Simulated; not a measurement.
# Wannier-function calculation of LiH

LiH (2 atoms in the cell), computed with maximally localised Wannier functions of HSE06 bands, plane waves, PAW (unnamed code).

The structure was built on a prototype by a generator. The run did not end well. The geometry comes from this level: r2SCAN. It belongs to a series of runs on one base structure; here: all s p, disentangled. Figures and captions count atoms from 1; the log counts them from 0 in places.

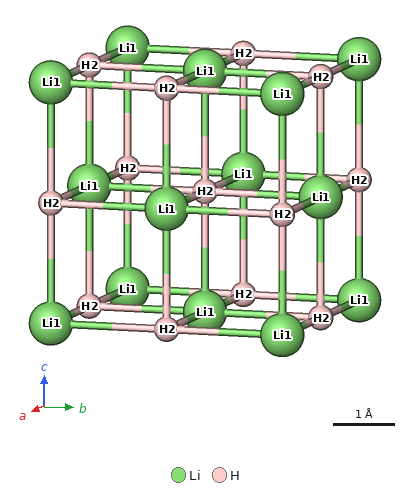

**Figure 1.** The structure as given in the input (ball-and-stick view of the cell 4 times as large as that of the calculation, set on its symmetry axes, seen slightly off an axis; atoms are numbered from 1 in the order of the input). An atom can appear more than once, as a periodic image. Near neighbours in the periodic cell (some may lie outside the picture): Li has 6 H at 2.00 Å; H has 6 Li at 2.00 Å.

## The input
```yaml
crystal:
  lattice:
    - [0.0, 2.0029948411, 2.0029948411]
    - [2.0029948411, 0.0, 2.0029948411]
    - [2.0029948411, 2.0029948411, 0.0]
  atoms:
    - { symbol: Li, position: [0.0, 0.0, 0.0] }
    - { symbol: H, position: [0.5, 0.5, 0.5] }
kpoints:
  mp_grid: { grid: [8, 8, 8] }
  band_path:
    path:
      - [0.0, 0.0, 0.0]
      - [0.5, 0.0, 0.5]
      - [0.625, 0.25, 0.625]
      - [0.375, 0.375, 0.75]
      - [0.5, 0.5, 0.5]
      - [0.5, 0.25, 0.75]
      - [0.0, 0.5, 0.5]
    npoints: 1
hamiltonian:
  xc: hse06
scf:
  occupations: { method: fixed }
  n_extra_bands: 6
output:
  forces: false
  stress: false
  eigenvalues: true
  wannier:
    kmesh: [8, 8, 8]
    projections:
      - { species: H, l: s, shell: 1 }
      - { species: Li, l: s, shell: 2 }
      - { species: Li, l: p, shell: 2 }
    minimise: true
    write_hr: true
    conv_tol: 1.0e-08
    max_iter: 3000
    disentanglement: { window: [-25.95, 20.03], frozen_window: [-7.95, 5.53] }
  write_density: true
  write_potential: true
  elf: true
  volumetric_format: npy
```

Hardware: 4 threads of Arm Neoverse V1, 24 GiB of memory available, shared host.

Command:
```bash
dft run input.yaml --threads 4 --pin off --max-ram 3686MiB --backend cpu --events-out ev --progress --plain --runs-dir out
```

## What the program printed
```
Li: the file doesn't list 2p, so it is added from the neutral free atom; the dataset's partial waves leave at most 2.1e-5 of an orbital's norm unspanned inside its sphere
scf.n_extra_bands = 6 over 2 filled bands (N_el = 4.0): the run solves 8 bands
Engine: dft, aarch64-unknown-linux-gnu
Pseudopotentials: kind: paw
Pseudopotential: Li, paw, valence charge 3, recommended cutoff 420 eV (normal), Li.paw
Pseudopotential: H, paw, valence charge 1, recommended cutoff 420 eV (normal), H.paw
Functional definition: HSE06
  parameter a = 0.25
  parameter omega = 0.11/bohr
  exchange = pbe_x - a*pbe_x_sr(omega) + a*exact_x_sr(omega)
  correlation = pbe_c
davidson cushion auto → on  (no smearing: the cushion is to keep the highest requested band from converging to the state above it; pin scf.eigensolver.cushion to override)
Crystal: 2 atoms, lattice volume = 16.072 Å³
Basis set: ecut = 420 eV, 331 PW (Γ)
Bands: 8, of which v1, the nominal top of the filled ones, is band 2 counted from 1 (1 counted from 0)
Symmetry: 48 space group operations
Space group: Fm-3m (ITA 225), of the structure as read, at distance tolerance 2.5e-5 Å
k-points: 29 of 512
Non-local potential: Li, projectors of the file, l = 0: 3, l = 1: 2, l = 2: 1
Non-local potential: H, projectors of the file, l = 0: 2, l = 1: 1
PAW form: soft (Blöchl's): semilocal exchange-correlation on the pseudo side does not see the compensation charge
PAW one-centre angular grid: Li, 110 points (default); XC on 96 Gauss nodes
PAW one-centre angular grid: H, 110 points (default); XC on 64 Gauss nodes
Initial density: superposition of atomic densities (neutral atoms: chi_scale 0, normalization atom), corrected by the library's trained network
Initial wavefunctions: pseudopotential atomic-orbital guess
Functional: x = pbe(κ = 0.804, μ = 0.2195149727645171), c = pbe(β = 0.06672455060314922), warm-up for x = pbe(κ = 0.804, μ = 0.2195149727645171) + 0.25 (exact − pbe) at short range (hse, ω = 0.20786987370883472 Å⁻¹), c = pbe(β = 0.06672455060314922); HSE06 as pw.x's `hse` composes it (authors' and Libxc's form: `xc: wpbeh`)
SCF iter   1: F=—  HF=-221.391599 eV  |F-HF|=—  |Δ(HF+E_count)|=         —  Δρ=9.44e-4  dr2=6.67e-5  ethr=1.77e-3  ⟨swp⟩=2.0  Hψ=1693  notcnv=0
preconditioner: auto → none  [insulator: Δε(μ)=2.971 eV  Ē_g=17.986 eV  n_scr=0 (ndim 8)  ℏωp=13.1 eV  f_vac=0.000]
SCF iter   2: F=-221.391667 eV  HF=-221.391645 eV  |F-HF|=2.16e-5  |Δ(HF+E_count)|=   4.58e-5  Δρ=4.03e-4  dr2=1.08e-5  ethr=1.67e-6  ⟨swp⟩=3.1  Hψ=643  notcnv=0  defer=2
SCF 1 stopped early in 2 iterations: F = -221.391667 eV  dr2 = 1.08e-5
  greatest PAW one-centre occupation: 1.000 electrons in one spin orbital (limit 2), on the Li atom at site 0 (counted from 0), in its partial waves of l = 0
Initial density: handed on by an earlier stage of this run
Initial wavefunctions: those handed on with the density
Functional: x = pbe(κ = 0.804, μ = 0.2195149727645171) + 0.25 (exact − pbe) at short range (hse, ω = 0.20786987370883472 Å⁻¹), c = pbe(β = 0.06672455060314922); HSE06 as pw.x's `hse` composes it (authors' and Libxc's form: `xc: wpbeh`)
Exchange kernel: α = 0.2500, screened, ω = 0.2079 Å⁻¹, Wigner–Seitz truncation, v(0) = 1046.2701 eV·Å³, q-mesh 8×8×8, nearest image of the exchange supercell L = 22.66 Å, pair-density grid 12×12×12, without the augmentation charges, whose exchange is taken in its separable form by FFT convolution over the k-point mesh (sized by the pseudopotential files, 16×16×16 at the most), smooth part of the exact exchange by density-matrix convolution
Frozen-core exchange: fock
SCF iter   1: F=—  HF=-221.538089 eV  |F-HF|=—  |Δ(HF+E_count)|=         —  Δρ=2.11e-3  dr2=3.00e-4  ethr=2.69e-6  ⟨swp⟩=4.7  Hψ=1040  notcnv=0
preconditioner: auto → none  [insulator: Δε(μ)=3.930 eV  Ē_g=19.663 eV  n_scr=0 (ndim 8)  ℏωp=13.1 eV  f_vac=0.000]
SCF iter   2: F=—  HF=-221.538033 eV  |F-HF|=—  |Δ(HF+E_count)|=   5.57e-5  Δρ=1.05e-3  dr2=9.14e-5  ethr=2.69e-6  ⟨swp⟩=2.2  Hψ=586  notcnv=0
iter 3 solved again at ethr=1.04e-8 eV; its pass at ethr=1.60e-6 eV (dr2=4.17e-7 eV) is discarded
SCF iter   3: F=—  HF=-221.538040 eV  |F-HF|=—  |Δ(HF+E_count)|=   7.22e-6  Δρ=8.80e-5  dr2=5.77e-5  ethr=1.04e-8  ⟨swp⟩=4.0  Hψ=1262  notcnv=0
SCF iter   4: F=—  HF=-221.538672 eV  |F-HF|=—  |Δ(HF+E_count)|=   6.32e-4  Δρ=2.17e-4  dr2=7.03e-6  ethr=1.04e-8  ⟨swp⟩=4.0  Hψ=923  notcnv=0
SCF iter   5: F=—  HF=-221.538670 eV  |F-HF|=—  |Δ(HF+E_count)|=   2.64e-6  Δρ=1.90e-5  dr2=7.07e-7  ethr=1.04e-8  ⟨swp⟩=3.1  Hψ=809  notcnv=0
SCF iter   6: F=-221.538674 eV  HF=-221.538674 eV  |F-HF|=1.02e-7  |Δ(HF+E_count)|=   4.68e-6  Δρ=3.62e-5  dr2=2.12e-7  ethr=8.46e-10  ⟨swp⟩=4.0  Hψ=846  notcnv=0
SCF 2 stopped early in 6 iterations: F = -221.538674 eV  dr2 = 2.12e-7
  greatest PAW one-centre occupation: 0.999 electrons in one spin orbital (limit 2), on the Li atom at site 0 (counted from 0), in its partial waves of l = 0
hybrid outer 1: dexx = +6.449e-4 eV, tail = 1.38e-6 eV
Exchange kernel: α = 0.2500, screened, ω = 0.2079 Å⁻¹, Wigner–Seitz truncation, v(0) = 1046.2701 eV·Å³, q-mesh 8×8×8, nearest image of the exchange supercell L = 22.66 Å, pair-density grid 12×12×12, without the augmentation charges, whose exchange is taken in its separable form by FFT convolution over the k-point mesh (sized by the pseudopotential files, 16×16×16 at the most), smooth part of the exact exchange by density-matrix convolution
Frozen-core exchange: fock
SCF iter   1: F=—  HF=-221.538682 eV  |F-HF|=—  |Δ(HF+E_count)|=         —  Δρ=2.31e-5  dr2=1.12e-7  ethr=1.72e-7  ⟨swp⟩=2.1  Hψ=584  notcnv=0
preconditioner: auto → none  [insulator: Δε(μ)=3.971 eV  Ē_g=19.673 eV  n_scr=0 (ndim 8)  ℏωp=13.1 eV  f_vac=0.000]
iter 2 solved again at ethr=1.23e-11 eV; its pass at ethr=1.80e-9 eV (dr2=4.92e-10 eV) is discarded
SCF iter   2: F=-221.538682 eV  HF=-221.538682 eV  |F-HF|=1.49e-9  |Δ(HF+E_count)|=   5.06e-9  Δρ=4.50e-6  dr2=1.27e-9  ethr=1.23e-11  ⟨swp⟩=2.5  Hψ=1239  notcnv=0
SCF 3 converged in 2 iterations: F = -221.538682 eV  dr2 = 1.27e-9
```

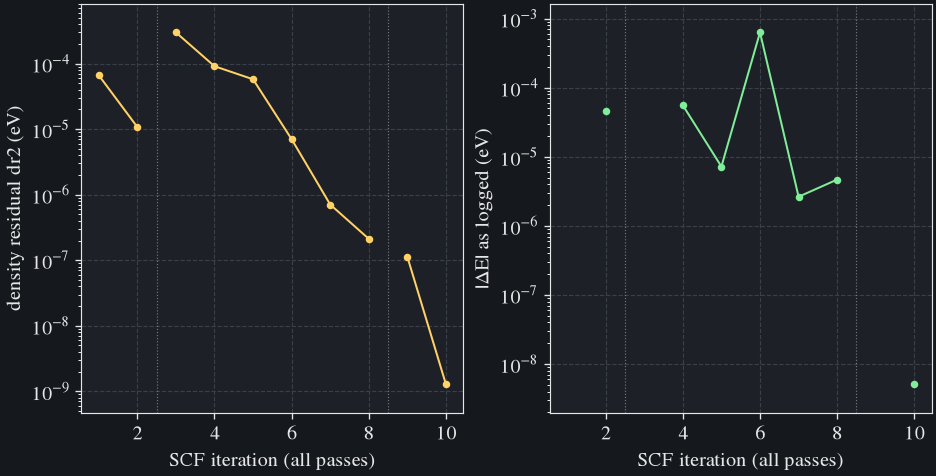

**Figure 2.** Convergence of the self-consistent field: density residual dr2 and size of the energy change against the SCF iteration. The run starts with a semilocal functional; after that each stretch between dotted lines is one SCF of the hybrid functional between two exact rebuilds of the exchange operator by the outer loop. Early passes are stopped at a loose threshold. The passes take 2, 6 and 2 iterations.

```
hybrid outer 2: dexx = +5.360e-9 eV, tail = 2.95e-9 eV, Δε = 1.20e-3 eV (about 7.79e-5 eV left of the loop's levels)
NSCF: frozen V_eff on 7 k-points
NSCF: frozen V_eff on 32 k-points
the Wannier pass solved 32 of the 512 points of its mesh, and has the states at the others by symmetry: states obtained by the crystal's operations at points that were solved too leave a residual of 9.54e-14 eV (read by the count's bands and the next), within 5.56e-6 eV
NSCF: frozen V_eff on 32 k-points
the Wannier pass solved 32 of the 512 points of its mesh, and has the states at the others by symmetry: states obtained by the crystal's operations at points that were solved too leave a residual of 1.47e-13 eV (read by the count's bands and the next), within 5.56e-6 eV
hybrid SCF converged: 2 outer / 8 inner (+2 warm-up), last move |dexx| = 5.36e-9 eV, tail = 2.95e-9 eV
Stability not checked: this state was not tested for a lower state beside it, because the functional holds exact exchange (a hybrid, or Hartree-Fock), whose exchange loop this test does not read (fock_operator; see scf.lower_state_search)
Free energy (F): -221.538682 eV
Frozen-core exchange: fock
Harris-Foulkes:  -221.538682 eV  (|F-HF|=1.49e-9)
Internal energy: -221.538682 eV  (E = F + TS)
E sigma→0 (E₀):  -221.538682 eV
Fermi energy:    0.054631 eV
--- Per-component energies (eV) ---
  E_band       = -99.343864
  E_kinetic    = 36.044529
  E_local      = -124.570284  (includes V_loc(G=0)·N_el)
  E_nonlocal   = -31.783777
  E_hartree    = 34.858028
  E_xc         = -16.648278
  E_vxc        = -21.247580  (∫ρ·V_xc dr)
  E_exx        = -13.204112  (= α·E_x^exact, valence–valence)
  E_paw        = -12.080315  (= ΣΔE_a)
  E_vpaw       = -1.093530  (= ΣTr[D̂ρ^β])
  E_aug_tail   = -0.001149  (compensation charges beyond the density's cutoff)
  E_ewald      = -94.153324
  E_smearing   = -0.000000  (= −TS)
  E_closure    = -0.000000  (closes the sum)
  Σ components = -221.538682   (vs F -221.538682, Δ=-2.84e-14)
--- Band table (eV; the first three rows and the last of 29) ---
  k-point 0: bands = ["-47.2131", "-6.0226", "18.0081", "19.5970", "19.5970", "19.5970", "24.1209", "24.1209"]
  k-point 1: bands = ["-47.2056", "-5.7062", "15.4942", "18.3261", "19.0026", "19.0026", "23.7033", "25.3641"]
  k-point 2: bands = ["-47.1874", "-4.8001", "11.0952", "16.8007", "18.2712", "18.2712", "23.8185", "23.8185"]
  k-point 28: bands = ["-47.1474", "-0.1874", "6.4408", "6.4408", "13.2029", "19.4162", "25.6866", "25.6866"]
Error: output.wannier: at mesh point 9 (counted from 0) output.wannier.disentanglement.window holds 4 states for 5 functions, beside 0 of inner shells that are left out. Raise the window's top, and output.wannier.disentanglement.top_band where it is typed. No Wannier file is written
```

## File bands.tsv
```
# k_distance	band_0	band_1	band_2	band_3	band_4	band_5	band_6	band_7
# fermi_ev = 0.054631
# lock_threshold_ev = 1e-6
# [0, 0, 0] at k_distance = 0.000000
# [0.5, 0, 0.5] at k_distance = 1.568448
# [0.625, 0.25, 0.625] at k_distance = 2.122978
# [0.375, 0.375, 0.75] at k_distance = 3.083452
# [0.5, 0.5, 0.5] at k_distance = 4.043926
# [0.5, 0.25, 0.75] at k_distance = 5.152986
# [0, 0.5, 0.5] at k_distance = 6.906564
# levels_relative_to = fermi_ev
# free_energy_ev = -221.538682
# largest_residual_norms_ev = 2.159e-5 1.426e-4 8.340e-5 9.261e-5 2.326e-4 2.526e-4 4.407e-4 5.246e-4
0.000000	-47.267745	-6.077278	17.953506	19.542353	19.542353	19.542353	24.066232	24.066232
1.568448	-47.202908	-0.000000	3.970423	12.198421	12.198421	15.285204	18.908725	36.805292
2.122978	-47.203396	-0.545848	5.187653	8.773387	13.372191	17.774943	22.772171	30.489037
3.083452	-47.203396	-0.545848	5.187653	8.773387	13.372191	17.774943	22.772171	30.489037
4.043926	-47.216149	-2.880123	5.950234	15.283926	18.081860	18.081860	20.613593	20.613593
5.152986	-47.202053	-0.242047	6.386214	6.386214	13.148239	19.361599	25.631981	25.631981
6.906564	-47.202908	-0.000000	3.970423	12.198421	12.198421	15.285204	18.908725	36.805292
```

## File v_z.tsv
```
# z_ang	v_es[eV]	v_tot[eV]
# format = dft-planar-average/11
# xc	hse06
# density_cutoff_ev	1680
# datasets	Li=:simpson_from_first_knot:soft:fock	H=:simpson_from_first_knot:soft:fock
# lattice	0.000000000	2.002994841	2.002994841
# lattice	2.002994841	0.000000000	2.002994841
# lattice	2.002994841	2.002994841	0.000000000
# sites	2
# site	3	0.000000000	0.000000000	0.000000000
# site	1	2.002994841	2.002994841	2.002994841
0.000000	-2.819717e0	-9.480856e0
0.141633	-2.555810e0	-9.222327e0
0.283266	-1.818996e0	-8.461678e0
0.424899	-7.898682e-1	-7.360138e0
0.566532	3.620134e-1	-6.163505e0
0.708166	1.437713e0	-5.141521e0
0.849799	2.233585e0	-4.513653e0
0.991432	2.281651e0	-4.727107e0
1.133065	1.700984e0	-5.563246e0
1.274698	1.098899e0	-6.300944e0
1.416331	7.984734e-1	-6.630292e0
1.557964	1.098899e0	-6.300944e0
1.699597	1.700984e0	-5.563246e0
1.841231	2.281651e0	-4.727107e0
1.982864	2.233585e0	-4.513653e0
2.124497	1.437713e0	-5.141521e0
2.266130	3.620134e-1	-6.163505e0
2.407763	-7.898682e-1	-7.360138e0
2.549396	-1.818996e0	-8.461678e0
2.691029	-2.555810e0	-9.222327e0
```

## Outcome

| quantity | value |
| --- | --- |
| outcome | ended with an error |
| space group (tolerance 0.01 Å) | Fm-3m (225) |
| electrons treated | 4 |
| free energy | −221.5387 eV |
| Fermi energy | 0.055 eV |
| gap on the k-point mesh | 3.97 eV |
| wall time | 42 s (CPU time 2.6 min) |
| peak memory | 0.67 GiB |

## Diagnosis

The run ended with an error: “output.wannier: at mesh point 9 (counted from 0) output.wannier.disentanglement.window holds 4 states for 5 functions, beside 0 of inner shells that are left out. Raise the window's top, and output.wannier.disentanglement.top_band where it is typed. No Wannier file is written” The program warns: an analysis step after the SCF failed.
